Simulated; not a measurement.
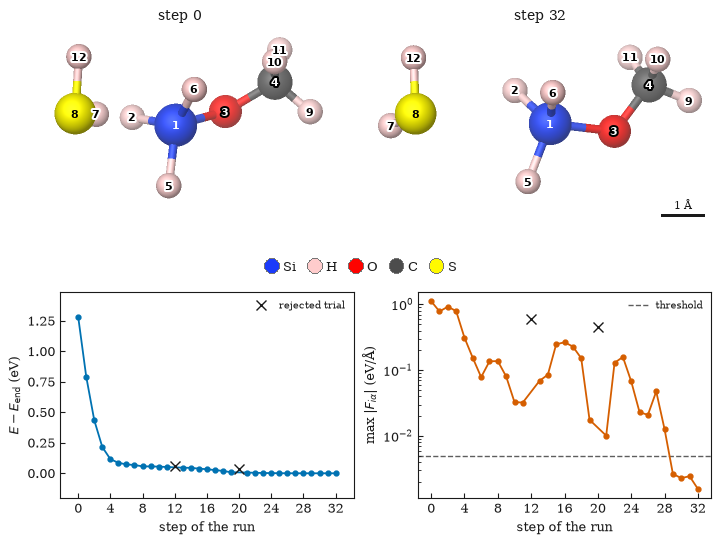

First and last geometry of a relaxation of CH$_{8}$OSSi (started from a transition state, displaced along its imaginary mode), with the history of the run. Style: ball-and-stick. Shown at a tilt.

These are results of RKS PBE0-D4/def2-TZVP, not measurements. Set-up: force threshold 0.005 eV/Å; at most 200 steps.

Q: Read the history and describe the run.

A: It converged. After 30 accepted moves (32 points after the start) the energy has fallen by 1.283 eV. Largest force component: 1.1 eV/Å at the start, 0.0016 eV/Å at the end. The line search rejected the trial steps at points 12, 20 of the run, counted from 0. The atom that moves furthest after the best rigid fit is H7 (1.60 Å). By element the largest moves are H 1.60 Å, O 0.95 Å, S 0.49 Å, C 0.36 Å, Si 0.35 Å. Among the contacts that change: Si1–H7 1.905 → 3.779 Å, Si1–S8 2.638 → 3.443 Å, H7–S8 1.377 → 1.342 Å, Si1–H6 1.521 → 1.489 Å. Bond angles that change, for instance: H2–Si1–H6 133.8° → 108.6°, H2–Si1–O3 89.5° → 109.7°, O3–Si1–H5 116.1° → 105.5°. Among other motions, groups turn about Si1–O3 by about 75°, O3–C4 by about 70°. The run took roughly 3 core-minutes on a shared host.
